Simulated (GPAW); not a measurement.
# Electron bands of ZnSe

A single layer of ZnSe with a hexagonal cell, 0.2 Å from its lowest to its highest nuclei, with a = 3.979 Å in the plane. These bands were computed with LDA in GPAW (a plane-wave cutoff of 600 eV). Dots are the computed points. Zero is the top of the valence band.

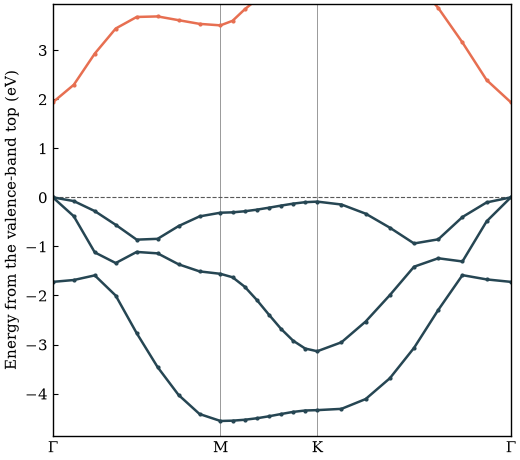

Both band edges lie at Γ on this path. The smallest gap on the path, 1.94 eV, is a vertical one to within 0.01 eV. The top valence bands (3 of them) reach down to −4.6 eV. Gaps from LDA tend to fall short of measured ones, often by a third or more. The run leaves out spin–orbit coupling, which splits some of these bands by up to a few tenths of an eV.

```
point  highest filled (eV)  lowest empty (eV)  difference (eV)
    Γ                 0.00               1.94             1.94
    M                −0.31               3.51             3.82
    K                −0.09               4.19             4.28
```

Some of these levels lie outside the frame of the plot.

Wall times in the study that this comes from, which may hold more runs than are used here (GPAW, LDA, ZnSe, 2 atoms, cutoff 600 eV), all on 4 MPI ranks of Arm Neoverse V2, shared host:

| run | k-mesh | wall time |
| --- | --- | --- |
| SCF | 9×9×1 | 6 s |
| bands | – | 14 s |

Each time is that of one step. Some steps read the files of earlier runs, which need not all be listed here.
